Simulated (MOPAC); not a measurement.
# Frequency calculation of CH2F4Ge (part 1 of 2)

CH2F4Ge, SMILES [F][GeH2][C](F)(F)F, computed with PM6, closed shell (MOPAC 23.2.5).

The geometry was optimised with PM6.

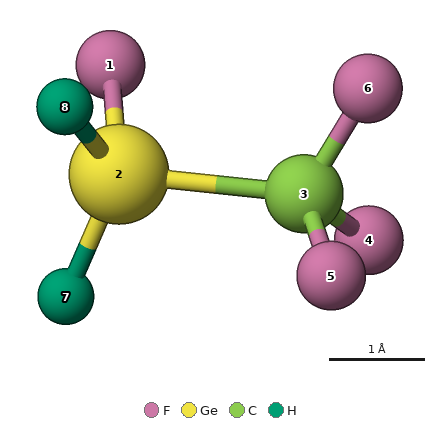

The structure (ball-and-stick view, seen at a tilt; atoms are numbered from 1 in the order of the input). Sticks mark near contacts.

**Input (input.mop)**
```
FORCE THERMO(200,600,200) PM6 AUX(PRECISION=6) T=10M THREADS=1
CH2F4Ge, PM6
[F][GeH2][C](F)(F)F
F     -1.275860 1    -1.737399 1     0.314441 1
Ge     0.306646 1    -0.981488 1     0.129673 1
C     -0.161101 1     0.917188 1    -0.146664 1
F     -0.902898 1     1.191097 1    -1.227568 1
F      0.937213 1     1.681658 1    -0.313971 1
F     -0.812017 1     1.517170 1     0.858355 1
H      0.876677 1    -1.532027 1    -1.145628 1
H      0.986455 1    -1.125130 1     1.460744 1
```

Hardware: 1 thread of Intel Xeon (Granite Rapids), 16 GiB of memory available, shared host.

Launch command:
```bash
mopac input.mop
```

**Output**
```
MOPAC v23.2.5
PM6 CALCULATION RESULTS

 *  PM6        - The PM6 Hamiltonian to be used
 *  FORCE      - FORCE CALCULATION SPECIFIED
 *  THREADS=1  - MULTI-THREADING NOT USED
 *  AUX        - OUTPUT AUXILIARY INFORMATION
 *  THERMO     - THERMODYNAMIC QUANTITIES TO BE CALCULATED
FORCE THERMO(200,600,200) PM6 AUX(PRECISION=6) T=10M THREADS=1
 CH2F4Ge, PM6
 [F][GeH2][C](F)(F)F
   ATOM   CHEMICAL          X               Y               Z
  NUMBER   SYMBOL      (ANGSTROMS)     (ANGSTROMS)     (ANGSTROMS)

     1       F         -1.27586000  *  -1.73739900  *   0.31444100  *
     2      Ge          0.30664600  *  -0.98148800  *   0.12967300  *
     3       C         -0.16110100  *   0.91718800  *  -0.14666400  *
     4       F         -0.90289800  *   1.19109700  *  -1.22756800  *
     5       F          0.93721300  *   1.68165800  *  -0.31397100  *
     6       F         -0.81201700  *   1.51717000  *   0.85835500  *
     7       H          0.87667700  *  -1.53202700  *  -1.14562800  *
     8       H          0.98645500  *  -1.12513000  *   1.46074400  *

          CARTESIAN COORDINATES

    NO.       ATOM           X           Y           Z

     1         F         -1.2759     -1.7374      0.3144
     2        Ge          0.3066     -0.9815      0.1297
     3         C         -0.1611      0.9172     -0.1467
     4         F         -0.9029      1.1911     -1.2276
     5         F          0.9372      1.6817     -0.3140
     6         F         -0.8120      1.5172      0.8584
     7         H          0.8767     -1.5320     -1.1456
     8         H          0.9865     -1.1251      1.4607

           Empirical Formula: C H2 F4 Ge  =     8 atoms

      MOLECULAR POINT GROUP   :   Cs

      RHF CALCULATION, NO. OF DOUBLY OCCUPIED LEVELS = 19

          HEAT OF FORMATION =    -223.246978 KCALS/MOLE

          CARTESIAN COORDINATE DERIVATIVES

   NUMBER  ATOM         X            Y            Z

     1       F     -0.016178    -0.003451     0.003190
     2      Ge      0.019290     0.010039    -0.028946
     3       C     -0.021335    -0.014904    -0.004445
     4       F     -0.013464    -0.000852     0.017551
     5       F      0.045001    -0.009765     0.001859
     6       F     -0.014001     0.021797     0.000401
     7       H      0.000172    -0.006185    -0.003335
     8       H      0.000515     0.003322     0.013725

 DIPOLE           X         Y         Z       TOTAL
 POINT-CHG.     2.521    -4.568     0.000     5.218
 HYBRID        -0.255     1.106    -0.000     1.135
 SUM            2.266    -3.462    -0.000     4.137

          GRADIENT NORM =   0.07633

          MOLECULAR WEIGHT =  162.61

          ROTATIONAL CONSTANTS IN CM(-1)

          A =    0.13090829   B =    0.05339170   C =    0.04780365

           PRINCIPAL MOMENTS OF INERTIA IN UNITS OF 10**(-40)*GRAM-CM**2

          A =      213.8348   B =      524.2904   C =      585.5778

          ORIENTATION OF MOLECULE IN FORCE CALCULATION

    NO.       ATOM         X         Y         Z

     1          F      -1.7962   -1.0003    0.0000
     2         Ge      -0.0327   -1.0003    0.0000
     3          C       0.3903    0.9288    0.0000
     4          F      -0.0447    1.6285   -1.0558
     5          F       1.7212    1.1470   -0.0016
     6          F      -0.0419    1.6280    1.0574
     7          H       0.3764   -1.5874   -1.3199
     8          H       0.3763   -1.5869    1.3203

    FIRST DERIVATIVES WILL BE USED IN THE CALCULATION OF SECOND DERIVATIVES

          ESTIMATED TIME TO COMPLETE CALCULATION =        0.00 SECONDS

    FOR POINT-GROUP Cs   THERE ARE   2 UNIQUE SYMMETRY FUNCTIONS.

 STEP:   1 TIME =     0.01 SECS, INTEGRAL =      0.01 TIME LEFT:    599.99
 STEP:   2 TIME =     0.00 SECS, INTEGRAL =      0.01 TIME LEFT:    599.99
 STEP:   3 TIME =     0.00 SECS, INTEGRAL =      0.01 TIME LEFT:    599.99
 STEP:   4 TIME =     0.01 SECS, INTEGRAL =      0.02 TIME LEFT:    599.98
 STEP:   5 TIME =     0.00 SECS, INTEGRAL =      0.02 TIME LEFT:    599.98
 STEP:   6 TIME =     0.00 SECS, INTEGRAL =      0.02 TIME LEFT:    599.98
 STEP:   7 TIME =     0.01 SECS, INTEGRAL =      0.02 TIME LEFT:    599.98
 STEP:   8 TIME =     0.00 SECS, INTEGRAL =      0.02 TIME LEFT:    599.98
 STEP:   9 TIME =     0.00 SECS, INTEGRAL =      0.02 TIME LEFT:    599.98
 STEP:  10 TIME =     0.00 SECS, INTEGRAL =      0.02 TIME LEFT:    599.98
 STEP:  11 TIME =     0.01 SECS, INTEGRAL =      0.03 TIME LEFT:    599.97
 STEP:  12 TIME =     0.00 SECS, INTEGRAL =      0.03 TIME LEFT:    599.97
 STEP:  13 TIME =     0.00 SECS, INTEGRAL =      0.03 TIME LEFT:    599.97
 STEP:  14 TIME =     0.01 SECS, INTEGRAL =      0.04 TIME LEFT:    599.96
 STEP:  15 TIME =     0.00 SECS, INTEGRAL =      0.04 TIME LEFT:    599.96
 STEP:  16                       INTEGRAL =      0.04 TIME LEFT:    599.96
 STEP:  17                       INTEGRAL =      0.04 TIME LEFT:    599.96
 STEP:  18                       INTEGRAL =      0.04 TIME LEFT:    599.96
 STEP:  19 TIME =     0.00 SECS, INTEGRAL =      0.04 TIME LEFT:    599.96
 STEP:  20 TIME =     0.00 SECS, INTEGRAL =      0.04 TIME LEFT:    599.96
 STEP:  21 TIME =     0.01 SECS, INTEGRAL =      0.05 TIME LEFT:    599.95
 STEP:  22                       INTEGRAL =      0.05 TIME LEFT:    599.95
 STEP:  23                       INTEGRAL =      0.05 TIME LEFT:    599.95
 STEP:  24                       INTEGRAL =      0.05 TIME LEFT:    599.95

(To convert to Hartree/Bohr^2, multiply by (10^(-21) x N x a0^2)/(4.184 x 627.51) =  0.0642)

           FORCE MATRIX IN MILLIDYNES/ANGSTROM

                  F  1      Ge  2       C  3       F  4       F  5       F  6
 ------------------------------------------------------------------------------
     F    1   3.834217
    Ge    2   3.331778   7.699765
     C    3   0.174540   1.801060  13.292201
     F    4   0.030095   0.364150   5.974912   7.992939
     F    5   0.068254   0.344713   5.676207   1.530932   7.705688
     F    6   0.030118   0.364087   5.973901   1.531267   1.531293   7.992939
     H    7   0.253338   2.910900   0.185176   0.007565   0.019046   0.060751
     H    8   0.252371   2.910278   0.185540   0.060153   0.019147   0.007548

                  H  7       H  8
 ------------------------------
     H    7   3.245200
     H    8   0.199679   3.245200

          HEAT OF FORMATION =    -223.246978 KCALS/MOLE

          ZERO POINT ENERGY      20.296 KCAL/MOL

           NORMAL COORDINATE ANALYSIS (Total motion = 1 Angstrom)

   Root No.       1         2         3         4         5         6         7         8

                 1 A"      1 A'      2 A"      2 A'      3 A'      3 A"      4 A'      4 A"

                  24.1     126.7     194.4     221.7     306.4     448.0     479.0     509.1

           1    0.0000    0.0220   -0.0000   -0.0630    0.0134   -0.0000   -0.0101    0.0000
           2   -0.0000    0.2979    0.0000   -0.1299   -0.0233    0.0000   -0.0151   -0.0000
           3    0.1874    0.0000   -0.0147    0.0000    0.0000    0.0171   -0.0000   -0.0241
           4    0.0000    0.0269   -0.0000   -0.0610    0.0208   -0.0000   -0.0036    0.0000
           5    0.0000   -0.0438    0.0000    0.0159    0.1646    0.0000    0.0088   -0.0000
           6   -0.0488    0.0000   -0.0308    0.0000   -0.0000   -0.0162   -0.0000    0.0203
           7   -0.0000    0.0288    0.0000    0.1494    0.0038    0.0000    0.1732   -0.0000
           8    0.0000   -0.0471   -0.0000   -0.0107   -0.0642   -0.0000   -0.0439    0.0000
           9   -0.0044   -0.0000    0.1090   -0.0000   -0.0000   -0.0462    0.0000   -0.0584
          10    0.0863   -0.0661   -0.0545    0.0525   -0.0529   -0.0636   -0.1298   -0.0476
          11   -0.0026   -0.1082   -0.1657   -0.0928   -0.2040    0.0001    0.0337    0.0244
          12   -0.0430   -0.0031    0.0188   -0.0172   -0.0479   -0.0163    0.1810   -0.0298
          13   -0.0000   -0.0049    0.0000    0.1044    0.0084    0.0000    0.1802   -0.0000
          14    0.0000    0.1255   -0.0000    0.2615   -0.1638   -0.0000   -0.0528    0.0000
          15    0.1020   -0.0000    0.0391   -0.0000   -0.0000    0.0901    0.0000    0.0608
          16   -0.0863   -0.0661    0.0546    0.0525   -0.0528    0.0636   -0.1298    0.0476
          17    0.0026   -0.1082    0.1657   -0.0927   -0.2041   -0.0001    0.0337   -0.0244
          18   -0.0430    0.0030    0.0188    0.0171    0.0479   -0.0163   -0.1810   -0.0298
          19   -0.1774   -0.0543   -0.0192   -0.0726    0.0204    0.0844   -0.0591   -0.1879
          20    0.0675   -0.0930    0.1904   -0.0011    0.0633   -0.3011   -0.0500    0.2531
          21   -0.1338   -0.0012   -0.1234    0.0017    0.0307    0.1563    0.0062   -0.1675
          22    0.1774   -0.0543    0.0191   -0.0726    0.0205   -0.0845   -0.0591    0.1879
          23   -0.0675   -0.0929   -0.1904   -0.0010    0.0633    0.3011   -0.0500   -0.2531
          24   -0.1338    0.0013   -0.1234   -0.0016   -0.0308    0.1563   -0.0062   -0.1675

   Root No.       9        10        11        12        13        14        15        16

                 5 A"      5 A'      6 A'      7 A'      8 A'      9 A'     10 A'      6 A"

                 603.4     623.5     689.6     731.2     788.4    1222.7    1259.0    1279.6

           1    0.0000    0.2094   -0.0461   -0.0510   -0.0307   -0.0028   -0.0028    0.0000
           2   -0.0000    0.0097    0.0045    0.0091    0.0030   -0.0023   -0.0009   -0.0000
           3    0.0284    0.0000    0.0001   -0.0000    0.0000   -0.0001    0.0001   -0.0010
           4    0.0000   -0.0648    0.0046    0.0054   -0.0011   -0.0017    0.0012    0.0000
           5    0.0000   -0.0045   -0.0202    0.0005    0.0023   -0.0091    0.0057   -0.0000
           6   -0.0027   -0.0000   -0.0000    0.0000   -0.0000    0.0000   -0.0000   -0.0016
           7   -0.0000    0.0108    0.0342   -0.0119    0.0050    0.3291    0.3292   -0.0000
           8    0.0000    0.0091    0.1188   -0.0556    0.0177    0.3208   -0.3015    0.0000
           9   -0.0139   -0.0000   -0.0000    0.0000   -0.0000    0.0000    0.0000    0.4903
          10   -0.0089   -0.0074   -0.0407    0.0175   -0.0057    0.0305   -0.0551   -0.0610
          11    0.0102   -0.0055   -0.0003   -0.0076    0.0042   -0.0567    0.0911    0.1011
          12   -0.0105   -0.0029   -0.0656    0.0365   -0.0118    0.0799   -0.1302   -0.1514
          13   -0.0000    0.0144    0.0761   -0.0273    0.0123   -0.2601   -0.1023   -0.0000
          14    0.0000   -0.0032   -0.0287    0.0116   -0.0016   -0.0498   -0.0170    0.0000
          15    0.0092   -0.0000   -0.0001    0.0000   -0.0000    0.0001   -0.0000   -0.0032
          16    0.0089   -0.0074   -0.0406    0.0174   -0.0057    0.0304   -0.0550    0.0609
          17   -0.0102   -0.0055   -0.0003   -0.0076    0.0042   -0.0566    0.0910   -0.1011
          18   -0.0105    0.0029    0.0657   -0.0365    0.0118   -0.0800    0.1303   -0.1514
          19    0.3944    0.3014    0.1133    0.2854    0.2916    0.0045    0.0222   -0.0213
          20    0.2274    0.1493    0.2526    0.2603   -0.2805   -0.0240    0.0436   -0.0477
          21    0.0221    0.0393   -0.0749   -0.0238    0.2064    0.0152   -0.0188    0.0294
          22   -0.3944    0.3014    0.1135    0.2853    0.2916    0.0043    0.0223    0.0213
          23   -0.2274    0.1493    0.2526    0.2603   -0.2805   -0.0240    0.0436    0.0477
          24    0.0221   -0.0393    0.0748    0.0238   -0.2064   -0.0151    0.0187    0.0294

   Root No.      17        18

                 7 A"     11 A'

                2320.3    2370.4

           1    0.0000   -0.0013
           2   -0.0000    0.0004
           3   -0.0012   -0.0000
           4    0.0000   -0.0034
           5    0.0000    0.0045
           6   -0.0112    0.0000
           7   -0.0000   -0.0002
           8    0.0000    0.0021
           9   -0.0022   -0.0000
          10    0.0000    0.0000
          11    0.0001    0.0002
          12    0.0001   -0.0000
          13   -0.0000    0.0002
          14    0.0000    0.0001
          15    0.0000    0.0000
          16   -0.0000    0.0000
          17   -0.0001    0.0002
          18    0.0001   -0.0000
          19   -0.1435    0.1322
          20    0.2033   -0.1828
          21    0.4251   -0.4408
          22    0.1435    0.1322
          23   -0.2033   -0.1828
          24    0.4251    0.4408

           MASS-WEIGHTED COORDINATE ANALYSIS (NORMAL COORDINATES)

   Root No.       1         2         3         4         5         6         7         8

                 1 A"      1 A'      2 A"      2 A'      3 A'      3 A"      4 A'      4 A"

                  24.1     126.7     194.4     221.7     306.4     448.0     479.0     509.1

           1    0.0000    0.0566   -0.0001   -0.1609    0.0279   -0.0000   -0.0255    0.0000
           2   -0.0000    0.7681    0.0002   -0.3318   -0.0485    0.0000   -0.0380   -0.0000
           3    0.6668    0.0001   -0.0520    0.0001    0.0001    0.0951   -0.0000   -0.1415
           4    0.0000    0.1354   -0.0002   -0.3045    0.0847   -0.0000   -0.0176    0.0000
           5    0.0000   -0.2208    0.0000    0.0795    0.6718    0.0000    0.0432   -0.0000
           6   -0.3395    0.0001   -0.2132    0.0002   -0.0000   -0.1766   -0.0000    0.2330
           7   -0.0000    0.0590    0.0001    0.3034    0.0063    0.0000    0.3462   -0.0000
           8    0.0000   -0.0966   -0.0000   -0.0218   -0.1065   -0.0000   -0.0878    0.0000
           9   -0.0124   -0.0000    0.3064   -0.0001   -0.0000   -0.2041    0.0000   -0.2724
          10    0.3072   -0.1705   -0.1928    0.1340   -0.1104   -0.3536   -0.3263   -0.2796
          11   -0.0094   -0.2790   -0.5860   -0.2370   -0.4260    0.0006    0.0847    0.1431
          12   -0.1529   -0.0079    0.0665   -0.0440   -0.1000   -0.0904    0.4550   -0.1751
          13   -0.0000   -0.0125    0.0001    0.2666    0.0175    0.0000    0.4529   -0.0000
          14    0.0000    0.3236   -0.0002    0.6677   -0.3420   -0.0000   -0.1328    0.0000
          15    0.3630   -0.0001    0.1384   -0.0001   -0.0001    0.5008    0.0000    0.3571
          16   -0.3072   -0.1705    0.1931    0.1340   -0.1102    0.3537   -0.3263    0.2795
          17    0.0094   -0.2789    0.5860   -0.2368   -0.4260   -0.0006    0.0847   -0.1431
          18   -0.1529    0.0077    0.0666    0.0437    0.1001   -0.0904   -0.4550   -0.1751
          19   -0.1454   -0.0322   -0.0156   -0.0427    0.0098    0.1082   -0.0342   -0.2539
          20    0.0553   -0.0552    0.1550   -0.0006    0.0304   -0.3856   -0.0289    0.3421
          21   -0.1097   -0.0007   -0.1005    0.0010    0.0148    0.2001    0.0036   -0.2264
          22    0.1454   -0.0322    0.0156   -0.0427    0.0099   -0.1082   -0.0342    0.2539
          23   -0.0553   -0.0552   -0.1551   -0.0006    0.0304    0.3856   -0.0289   -0.3420
          24   -0.1097    0.0008   -0.1005   -0.0009   -0.0148    0.2001   -0.0036   -0.2264

   Root No.       9        10        11        12        13        14        15        16

                 5 A"      5 A'      6 A'      7 A'      8 A'      9 A'     10 A'      6 A"

                 603.4     623.5     689.6     731.2     788.4    1222.7    1259.0    1279.6
```

Timing: the MOPAC run behind this (8 atoms in its input) took 0.06 s (wall time) on one thread of Intel Xeon 6975P-C (Granite Rapids). The machine was shared, so the time is rough.
